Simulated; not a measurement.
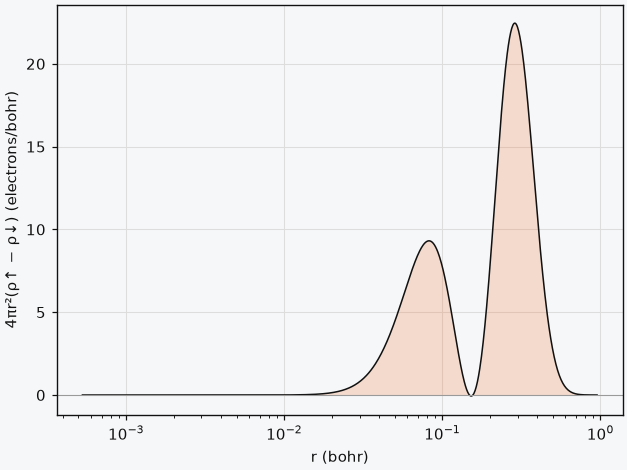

Am⁵⁴⁺ (Z = 95, 41 electrons); electrons: [Kr] 4d5 (high spin). Method: scalar-relativistic Kohn-Sham, PBE, spin-polarised, spherical densities, finite nucleus; computed with the in-house radial solver.

```
Z 95
configuration [Kr] 4d5
relativity scalar-relativistic
functional pbe,pbe
spin polarised
nucleus finite rms 5.9048 fm
c 137.035999084
```

The plot shows the radial spin density.

**Read the plot.**

The curve integrates to 5 unpaired electrons, held by 4d (+5). Its largest value, 22.5 electrons/bohr, lies near r = 0.29 bohr. Regions of the opposite sign are negligible.

Timing: the run behind this took 0.18 s of wall time on one thread (processor not recorded).
